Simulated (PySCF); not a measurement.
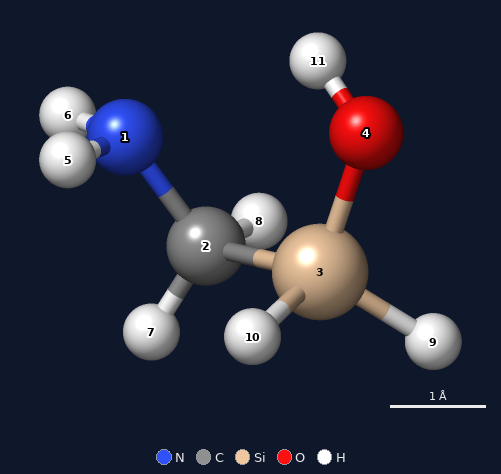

**Figure 1.** The structure (ball-and-stick view, seen at a tilt; atoms are numbered from 1 in the order of the input). Bond lengths as drawn: C–H 1.09 to 1.10 Å, C–N 1.47 Å, C–Si 1.91 Å, H–N 1.02 Å, H–O 0.96 Å, H–Si 1.46 to 1.47 Å and O–Si 1.62 Å.

**NMR shielding calculation of CH₇NOSi**

The run: NMR shielding calculation of CH₇NOSi. Method and program: GIAO WP04/IGLO-III NMR shielding, non-relativistic, gas phase (PySCF 2.14.0).

The run did not end well. The geometry comes from this level: GFN2-xTB.

Input file
```
{"job": {"kind": "nmr", "xc": "WP04", "basis": "IGLO-III", "pop": true, "scf": {"diis": false, "max_cycle": 55}}, "charge": 0, "multiplicity": 1}
N     -1.176703     0.874343     0.006093
C     -0.729940    -0.516535    -0.108894
Si     1.179462    -0.526996    -0.024432
O      1.710363     0.741946    -0.885275
H     -0.964543     1.223681     0.935592
H     -2.183680     0.937523    -0.112304
H     -1.182701    -1.174100     0.645400
H     -1.065781    -0.882450    -1.081610
H      1.736472    -1.728523    -0.635534
H      1.601372    -0.376490     1.372580
H      1.081104     1.430272    -1.097658
```

The first line tells a small driver script what to run in PySCF; the rest is the geometry in Å.

Run on 1 CPU thread, shared host.

Launched with:
```bash
OMP_NUM_THREADS=1 python <driver script> task.json out
```

What the program printed
```
final grid: 82944 points
cycle   1  E = -468.7753317007  dE =  2.987e-01  |g| = 1.195e+00  |ddm| = 2.133e+00
cycle   2  E = -468.2031474855  dE =  5.722e-01  |g| = 2.047e+00  |ddm| = 1.645e+00
cycle   3  E = -467.4107142889  dE =  7.924e-01  |g| = 3.260e+00  |ddm| = 2.049e+00
cycle   4  E = -458.9103379719  dE =  8.500e+00  |g| = 4.612e+00  |ddm| = 5.120e+01
cycle   5  E = -431.7496795465  dE =  2.716e+01  |g| = 1.212e+01  |ddm| = 5.141e+01
cycle   6  E = -411.2807696286  dE =  2.047e+01  |g| = 1.192e+01  |ddm| = 1.959e+01
cycle   7  E = -372.2500137328  dE =  3.903e+01  |g| = 2.022e+01  |ddm| = 2.014e+01
cycle   8  E = -399.5696060076  dE = -2.732e+01  |g| = 1.298e+01  |ddm| = 1.411e+01
cycle   9  E = -363.4445999573  dE =  3.613e+01  |g| = 2.073e+01  |ddm| = 1.663e+01
cycle  10  E = -338.4673430365  dE =  2.498e+01  |g| = 1.796e+01  |ddm| = 2.201e+01
cycle  11  E = -307.8765093885  dE =  3.059e+01  |g| = 2.679e+01  |ddm| = 2.874e+01
cycle  12  E = -242.3617751560  dE =  6.551e+01  |g| = 2.175e+01  |ddm| = 4.093e+01
cycle  13  E = -181.8054198955  dE =  6.056e+01  |g| = 3.837e+01  |ddm| = 3.836e+01
cycle  14  E = -199.8012951570  dE = -1.800e+01  |g| = 2.907e+01  |ddm| = 3.479e+01
cycle  15  E = -181.0829518858  dE =  1.872e+01  |g| = 3.853e+01  |ddm| = 3.484e+01
cycle  16  E = -199.6296188876  dE = -1.855e+01  |g| = 2.909e+01  |ddm| = 3.478e+01
cycle  17  E = -181.0785242877  dE =  1.855e+01  |g| = 3.853e+01  |ddm| = 3.478e+01
cycle  18  E = -199.6275989874  dE = -1.855e+01  |g| = 2.909e+01  |ddm| = 3.478e+01
cycle  19  E = -181.0784931876  dE =  1.855e+01  |g| = 3.853e+01  |ddm| = 3.478e+01
cycle  20  E = -199.6275757835  dE = -1.855e+01  |g| = 2.909e+01  |ddm| = 3.478e+01
cycle  21  E = -181.0784929204  dE =  1.855e+01  |g| = 3.853e+01  |ddm| = 3.478e+01
cycle  22  E = -199.6275755119  dE = -1.855e+01  |g| = 2.909e+01  |ddm| = 3.478e+01
cycle  23  E = -181.0784929180  dE =  1.855e+01  |g| = 3.853e+01  |ddm| = 3.478e+01
cycle  24  E = -199.6275755087  dE = -1.855e+01  |g| = 2.909e+01  |ddm| = 3.478e+01
cycle  25  E = -181.0784929179  dE =  1.855e+01  |g| = 3.853e+01  |ddm| = 3.478e+01
cycle  26  E = -199.6275755086  dE = -1.855e+01  |g| = 2.909e+01  |ddm| = 3.478e+01
cycle  27  E = -181.0784929179  dE =  1.855e+01  |g| = 3.853e+01  |ddm| = 3.478e+01
cycle  28  E = -199.6275755086  dE = -1.855e+01  |g| = 2.909e+01  |ddm| = 3.478e+01
cycle  29  E = -181.0784929179  dE =  1.855e+01  |g| = 3.853e+01  |ddm| = 3.478e+01
cycle  30  E = -199.6275755086  dE = -1.855e+01  |g| = 2.909e+01  |ddm| = 3.478e+01
cycle  31  E = -181.0784929179  dE =  1.855e+01  |g| = 3.853e+01  |ddm| = 3.478e+01
cycle  32  E = -199.6275755086  dE = -1.855e+01  |g| = 2.909e+01  |ddm| = 3.478e+01
cycle  33  E = -181.0784929179  dE =  1.855e+01  |g| = 3.853e+01  |ddm| = 3.478e+01
cycle  34  E = -199.6275755086  dE = -1.855e+01  |g| = 2.909e+01  |ddm| = 3.478e+01
cycle  35  E = -181.0784929179  dE =  1.855e+01  |g| = 3.853e+01  |ddm| = 3.478e+01
cycle  36  E = -199.6275755086  dE = -1.855e+01  |g| = 2.909e+01  |ddm| = 3.478e+01
cycle  37  E = -181.0784929179  dE =  1.855e+01  |g| = 3.853e+01  |ddm| = 3.478e+01
cycle  38  E = -199.6275755086  dE = -1.855e+01  |g| = 2.909e+01  |ddm| = 3.478e+01
cycle  39  E = -181.0784929179  dE =  1.855e+01  |g| = 3.853e+01  |ddm| = 3.478e+01
cycle  40  E = -199.6275755086  dE = -1.855e+01  |g| = 2.909e+01  |ddm| = 3.478e+01
cycle  41  E = -181.0784929179  dE =  1.855e+01  |g| = 3.853e+01  |ddm| = 3.478e+01
cycle  42  E = -199.6275755086  dE = -1.855e+01  |g| = 2.909e+01  |ddm| = 3.478e+01
cycle  43  E = -181.0784929179  dE =  1.855e+01  |g| = 3.853e+01  |ddm| = 3.478e+01
cycle  44  E = -199.6275755086  dE = -1.855e+01  |g| = 2.909e+01  |ddm| = 3.478e+01
cycle  45  E = -181.0784929179  dE =  1.855e+01  |g| = 3.853e+01  |ddm| = 3.478e+01
cycle  46  E = -199.6275755086  dE = -1.855e+01  |g| = 2.909e+01  |ddm| = 3.478e+01
cycle  47  E = -181.0784929179  dE =  1.855e+01  |g| = 3.853e+01  |ddm| = 3.478e+01
cycle  48  E = -199.6275755086  dE = -1.855e+01  |g| = 2.909e+01  |ddm| = 3.478e+01
cycle  49  E = -181.0784929179  dE =  1.855e+01  |g| = 3.853e+01  |ddm| = 3.478e+01
cycle  50  E = -199.6275755086  dE = -1.855e+01  |g| = 2.909e+01  |ddm| = 3.478e+01
cycle  51  E = -181.0784929179  dE =  1.855e+01  |g| = 3.853e+01  |ddm| = 3.478e+01
cycle  52  E = -199.6275755086  dE = -1.855e+01  |g| = 2.909e+01  |ddm| = 3.478e+01
cycle  53  E = -181.0784929179  dE =  1.855e+01  |g| = 3.853e+01  |ddm| = 3.478e+01
cycle  54  E = -199.6275755086  dE = -1.855e+01  |g| = 2.909e+01  |ddm| = 3.478e+01
cycle  55  E = -181.0784929179  dE =  1.855e+01  |g| = 3.853e+01  |ddm| = 3.478e+01
SCF not converged, last energy = -181.0784929179
```

Outcome

- outcome: not converged
- total energy: −181.078493 hartree
- HOMO: −112.62 eV
- LUMO: −110.23 eV
- dipole moment: 201.42 D
- wall time: 40 s
- peak memory: 0.72 GiB

What went wrong

Some settings of this run were drawn to be unusual or wrong. The run did not converge. At least one of its steps failed, so the values that rest on that step are not results.

Hardware: one thread of Intel Xeon Platinum 8375C. The machine was shared with other jobs.
